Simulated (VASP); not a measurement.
# Driving VASP from ASE on BW, part 2 of 5

Do ASE scripts that read BW from different structure formats give one answer, and do several routes find one equilibrium volume? All runs use PBEsol. Left out of this account: 1 further run (fields: a reference on another mesh). The start is a cell from a database of measured crystal structures.

VASP 6.6.1; PBEsol; plane waves and PAW (B, W).

So far. Step 2 (A single point (PBEsol, through ASE)): The pressure is 2.63 GPa and the largest force 2.106 eV/Å, so the cell is not at a minimum at these settings.

## Step 3: A single point (PBEsol, through ASE), try 2

System of this step: BW. The structure is tetragonal, space group I4_1/amd (No. 141). Conventional cell: a = 3.115 Å, b = 3.115 Å, c = 16.930 Å, α = 90.00°, β = 90.00°, γ = 90.00°. Nearest to B lie 2 B at 1.74 Å and 7 W at 2.24 to 2.62 Å. Nearest to W lie 7 B at 2.24 to 2.62 Å. Farther neighbours are not listed.

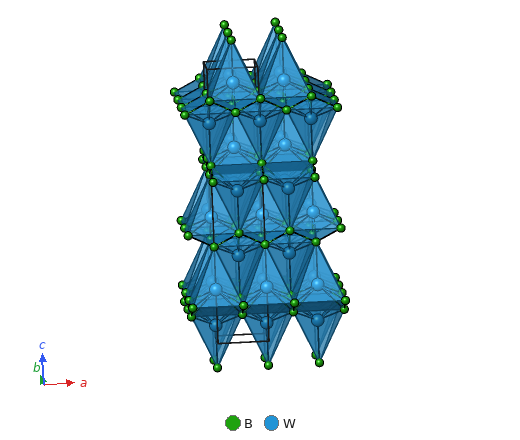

The cell of this step (boron green, tungsten blue). 2×2×1 cells are drawn. Some periodic images of atoms are drawn too.

The single point through ASE, with the structure read from a CIF with its space group. The file expands to the conventional cell of 16 atoms, on a 9×9×2 mesh.

run.py reads:

```python
import numpy as np
from ase.calculators.vasp import Vasp
from ase.io import read
from ase.dft.bandgap import bandgap

atoms = read('BW.cif')

calc = Vasp(
    xc='pbesol',
    pp='PBE',
    prec='Accurate',
    encut=420,
    ediff=1e-06,
    nelm=100,
    ismear=-1,
    sigma=0.05,
    lreal=False,
    algo='Normal',
    nbands=52,
    lasph=True,
    lorbit=11,
    lwave=False,
    lcharg=False,
    kpar=8,
    isif=2,
    pp_version='64',
    setups={'B': '', 'W': ''},
    kpts=(9, 9, 2),
    gamma=True,
    txt='vasp.out',
)
atoms.calc = calc

print("energy (eV):", round(atoms.get_potential_energy(), 6))
print("Fermi level (eV):", round(calc.get_fermi_level(), 4))
print("forces (eV/A):")
print(np.round(atoms.get_forces(), 4))
print("stress (GPa, Voigt, tension positive):", np.round(atoms.get_stress() * 160.21766, 3))
gap, p1, p2 = bandgap(calc, direct=False)
print("gap on the mesh (eV):", round(gap, 4))
```

BW.cif reads:

```cif
data_BW
_cell_length_a 3.11500000
_cell_length_b 3.11500000
_cell_length_c 16.93000000
_cell_angle_alpha 90.00000000
_cell_angle_beta 90.00000000
_cell_angle_gamma 90.00000000
_space_group_name_H-M_alt 'I4_1/amd'
_space_group_name_Hall 'I 4bw 2bw -1bw'
_space_group_IT_number 141
loop_
_space_group_symop_operation_xyz
'x,y,z'
'-y,x+1/2,z+1/4'
'-x+1/2,-y+1/2,z+1/2'
'y+1/2,-x,z+3/4'
'x,-y+1/2,-z+1/4'
'-y,-x,-z'
'-x+1/2,y,-z+3/4'
'y+1/2,x+1/2,-z+1/2'
'-x,-y+1/2,-z+1/4'
'y,-x,-z'
'x+1/2,y,-z+3/4'
'-y+1/2,x+1/2,-z+1/2'
'-x,y,z'
'y,x+1/2,z+1/4'
'x+1/2,-y+1/2,z+1/2'
'-y+1/2,-x,z+3/4'
'x+1/2,y+1/2,z+1/2'
'-y+1/2,x,z+3/4'
'-x,-y,z'
'y,-x+1/2,z+1/4'
'x+1/2,-y,-z+3/4'
'-y+1/2,-x+1/2,-z+1/2'
'-x,y+1/2,-z+1/4'
'y,x,-z'
'-x+1/2,-y,-z+3/4'
'y+1/2,-x+1/2,-z+1/2'
'x,y+1/2,-z+1/4'
'-y,x,-z'
'-x+1/2,y+1/2,z+1/2'
'y+1/2,x,z+3/4'
'x,-y,z'
'-y,-x+1/2,z+1/4'
loop_
_atom_site_label
_atom_site_type_symbol
_atom_site_symmetry_multiplicity
_atom_site_Wyckoff_symbol
_atom_site_fract_x
_atom_site_fract_y
_atom_site_fract_z
_atom_site_occupancy
B1 B 8 e 0.0000000000 0.0000000000 0.3520000000 1
W1 W 8 e 0.0000000000 0.0000000000 0.1970000000 1
```

The projector-augmented-wave data sets are B and W (PBE family, release 64).

The run is started by

```
export ASE_VASP_COMMAND="mpirun -np 8 vasp_std"
python run.py
```

What it wrote:

```text
energy (eV): -173.112483
Fermi level (eV): 9.346
forces (eV/A):
[[ 0.      0.     -2.1085]
 [ 0.     -0.     -2.1085]
 [-0.      0.     -2.1085]
 [ 0.     -0.     -2.1085]
 [-0.      0.      2.1085]
 [-0.      0.      2.1085]
 [ 0.      0.      2.1085]
 [ 0.      0.      2.1085]
 [ 0.     -0.      0.5901]
 [-0.     -0.      0.5901]
 [-0.      0.      0.5901]
 [ 0.      0.      0.5901]
 [-0.      0.     -0.5901]
 [ 0.     -0.     -0.5901]
 [ 0.      0.     -0.5901]
 [ 0.      0.     -0.5901]]
stress (GPa, Voigt, tension positive): [-0.766 -0.766 -6.333 -0.    -0.    -0.   ]
gap on the mesh (eV): 0.0
```

The job ended after 25 s (8 MPI ranks of Intel Xeon 6975P-C (Granite Rapids), shared host; peak memory 2.8 GiB).

ASE turned this into the INCAR:

```
ENCUT = 420.000000
SIGMA = 0.050000
EDIFF = 1.00e-06
ALGO = Normal
GGA = PS
PREC = Accurate
ISIF = 2
ISMEAR = -1
KPAR = 8
LORBIT = 11
NBANDS = 52
NELM = 100
LASPH = .TRUE.
LCHARG = .FALSE.
LWAVE = .FALSE.
LREAL = .FALSE.
```

The KPOINTS that ASE wrote:

```
KPOINTS created by Atomic Simulation Environment
0
Gamma
9 9 2
0 0 0
```

VASP's own log, vasp.out:

```text
[banner, memory and clock lines left out]
running    8 mpi-ranks, on    1 nodes
 distrk:  each k-point on    1 cores,    8 groups
 distr:  one band on    1 cores,    1 groups

 POSCAR found type information on POSCAR B W
 POSCAR found :  2 types and      16 ions
 [... a notice as in an earlier step ...]

 [... a notice as in an earlier step ...]

 LDA part: xc-table for (Slater+PW92), standard interpolation
 POSCAR, INCAR and KPOINTS ok, starting setup
 FFT: planning ... GRIDC
 FFT: planning ... GRID_SOFT
 FFT: planning ... GRID
 WAVECAR not read
 entering main loop
       N       E                     dE             d eps       ncg     rms          rms(c)
DAV:   1     0.194169566886E+03    0.19417E+03   -0.28713E+04  3120   0.107E+03
DAV:   2    -0.162406605001E+03   -0.35658E+03   -0.33596E+03  3652   0.290E+02
DAV:   3    -0.190106774489E+03   -0.27700E+02   -0.26562E+02  4392   0.640E+01
DAV:   4    -0.190955582807E+03   -0.84881E+00   -0.83588E+00  4216   0.110E+01
DAV:   5    -0.190979761972E+03   -0.24179E-01   -0.24069E-01  4264   0.168E+00    0.858E+01
DAV:   6    -0.173760304709E+03    0.17219E+02   -0.75244E+01  4044   0.270E+01    0.352E+01
DAV:   7    -0.173257772282E+03    0.50253E+00   -0.90161E+00  4192   0.111E+01    0.919E+00
DAV:   8    -0.173141007313E+03    0.11676E+00   -0.29026E-01  3908   0.224E+00    0.730E-01
DAV:   9    -0.173133209036E+03    0.77983E-02   -0.34289E-02  4056   0.657E-01    0.176E-01
DAV:  10    -0.173132751010E+03    0.45803E-03   -0.34326E-03  3852   0.223E-01    0.674E-02
DAV:  11    -0.173132750424E+03    0.58547E-06   -0.43226E-04  3880   0.794E-02    0.190E-02
DAV:  12    -0.173132747822E+03    0.26028E-05   -0.22818E-05  4236   0.168E-02    0.877E-03
DAV:  13    -0.173132745291E+03    0.25309E-05   -0.12152E-05  3624   0.106E-02    0.366E-03
DAV:  14    -0.173132745416E+03   -0.12552E-06   -0.39222E-07  2096   0.325E-03
   1 F= -.17313275E+03 E0= -.17311248E+03  d E =-.405242E-01
```

Parts of OUTCAR (step 3):

```text
  LATTYP: Found a simple tetragonal cell.
 ALAT       =     3.1150000000
 C/A-ratio  =     5.4349919743

 Found     30 irreducible k-points:

   k-points           NKPTS =     30   k-points in BZ     NKDIM =     30   number of bands    NBANDS=     52

   dimension x,y,z NGX =    24 NGY =   24 NGZ =  120
   dimension x,y,z NGXF=    48 NGYF=   48 NGZF=  240

   ENCUT  =  420.0 eV  30.87 Ry    5.56 a.u.   5.21  5.21 28.29*2*pi/ulx,y,z

   NELECT =      72.0000    total number of electrons

 E-fermi :   9.3460

 k-point     1 :       0.0000    0.0000    0.0000
  band No.  band energies     occupation
    ...
     33       8.7309      1.99999
     34       9.0030      1.99790
     35       9.0030      1.99790
     36       9.2995      1.43368
     37       9.2995      1.43368
     38       9.4495      0.22401
     39       9.5868      0.01606
     40       9.6578      0.00390
     41       9.6578      0.00390
     42       9.9634      0.00001
    ...

 k-point     2 :       0.1111    0.0000    0.0000
  band No.  band energies     occupation
    ...
     35       8.7028      1.99999
     36       8.8834      1.99981
     37       9.0397      1.99563
     38       9.2990      1.43826
     39       9.3661      0.80177
     40       9.5166      0.06376
     41       9.5835      0.01716
     42      10.1904      0.00000
     43      10.2338      0.00000
     44      10.3155      0.00000
    ...

  Total        0.7849471      0.7849471      6.4932183      0.0000000      0.0000000      0.0000000
  in kB        7.6555766      7.6555766     63.3282554      0.0000000      0.0000000      0.0000000
  external PRESSURE =      26.2131362 kB  Pullay stress =       0.0000000 kB

  energy-cutoff  :      420.00
  volume of cell :      164.28
      direct lattice vectors                 reciprocal lattice vectors
     3.115000000  0.000000000  0.000000000     0.321027287  0.000000000  0.000000000
     0.000000000  3.115000000  0.000000000     0.000000000  0.321027287  0.000000000
     0.000000000  0.000000000 16.930000000     0.000000000  0.000000000  0.059066745

 POSITION                                       TOTAL-FORCE (eV/Angst)
 -----------------------------------------------------------------------------------
      0.00000      0.00000      5.95936         0.000000      0.000000     -2.108540
      0.00000      1.55750     10.19186         0.000000     -0.000000     -2.108540
      1.55750      1.55750     14.42436        -0.000000      0.000000     -2.108540
      1.55750      0.00000      1.72686         0.000000     -0.000000     -2.108540
      0.00000      1.55750     15.20314        -0.000000      0.000000      2.108540
      0.00000      0.00000     10.97064        -0.000000      0.000000      2.108540
      1.55750      0.00000      6.73814         0.000000      0.000000      2.108540
      1.55750      1.55750      2.50564         0.000000      0.000000      2.108540
      0.00000      0.00000      3.33521         0.000000     -0.000000      0.590127
      0.00000      1.55750      7.56771        -0.000000     -0.000000      0.590127
      1.55750      1.55750     11.80021        -0.000000      0.000000      0.590127
      1.55750      0.00000     16.03271         0.000000      0.000000      0.590127
      0.00000      1.55750      0.89729        -0.000000      0.000000     -0.590127
      0.00000      0.00000     13.59479         0.000000     -0.000000     -0.590127
      1.55750      0.00000      9.36229         0.000000      0.000000     -0.590127
      1.55750      1.55750      5.12979         0.000000      0.000000     -0.590127
 -----------------------------------------------------------------------------------
    total drift:                                0.000000      0.000000      0.000000

  FREE ENERGIE OF THE ION-ELECTRON SYSTEM (eV)
  ---------------------------------------------------
  free  energy   TOTEN  =      -173.1327454163 eV

  energy  without entropy=     -173.0922212605  energy(sigma->0) =     -173.11248334

 total charge
# of ion       s       p       d       tot
------------------------------------------
    1        0.674   1.315   0.000   1.989
    2        0.674   1.315   0.000   1.989
    3        0.674   1.315   0.000   1.989
    4        0.674   1.315   0.000   1.989
    5        0.674   1.315   0.000   1.989
    6        0.674   1.315   0.000   1.989
    7        0.674   1.315   0.000   1.989
    8        0.674   1.315   0.000   1.989
    9        0.587   0.771   4.453   5.811
   10        0.587   0.771   4.453   5.811
   11        0.587   0.771   4.453   5.811
   12        0.587   0.771   4.453   5.811
   13        0.587   0.771   4.453   5.811
   14        0.587   0.771   4.453   5.811
   15        0.587   0.771   4.453   5.811
   16        0.587   0.771   4.453   5.811
--------------------------------------------------
tot         10.092  16.693  35.621  62.406

[... 2 parts as in an earlier step ...]

[... 7 further parts left out ...]
```

This step gave:

| Item | Value |
| --- | --- |
| SCF cycles | 14 |
| electrons | 72 |
| bands | 52 |
| irreducible k-points | 30 |
| free energy (TOTEN) | -173.1327 eV |
| energy at zero smearing | -173.1125 eV |
| Fermi energy | 9.346 eV |
| pressure | 2.621 GPa |

Force by atom:

```tsv
atom	x (eV/Å)	y (eV/Å)	z (eV/Å)	size
B1	0.00	0.00	-2.11	2.11
B2	0.00	0.00	-2.11	2.11
B3	0.00	0.00	-2.11	2.11
B4	0.00	0.00	-2.11	2.11
B5	0.00	0.00	2.11	2.11
B6	0.00	0.00	2.11	2.11
B7	0.00	0.00	2.11	2.11
B8	0.00	0.00	2.11	2.11
W9	0.00	0.00	0.59	0.59
W10	0.00	0.00	0.59	0.59
W11	0.00	0.00	0.59	0.59
W12	0.00	0.00	0.59	0.59
W13	0.00	0.00	-0.59	0.59
W14	0.00	0.00	-0.59	0.59
W15	0.00	0.00	-0.59	0.59
W16	0.00	0.00	-0.59	0.59
```

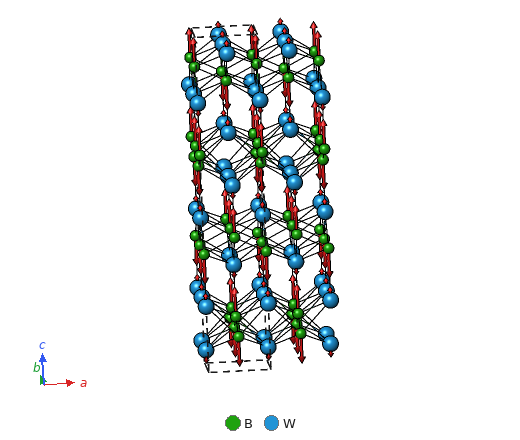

Force as arrows, the longest 2.11 eV/Å. 2×2×1 cells are drawn. Some periodic images of atoms are drawn too.

The energy lies -1.93 meV an atom from the first script, since this cell and mesh sample the zone at other points.

(Part 2 of 5 ends here.)

[Lines on the potential files, build, host, timing and source positions are cut from VASP's logs without a mark.]

[Logs are printed without paths, hosts, clocks, repeated set-up lines and the standing remarks that a program may print on its own settings, such as how far it seeks lower states.]

[Hosts, paths, dates, database ids (printed as entryN), source tags and the programs' standing remarks are cut or masked in the printed files.]

[A measured line is paired with the nearest computed mode of its activity, which favours agreement.]

[In band tables of VASP the shares of atoms and orbitals are scaled to a sum of 1 inside the atoms' spheres.]
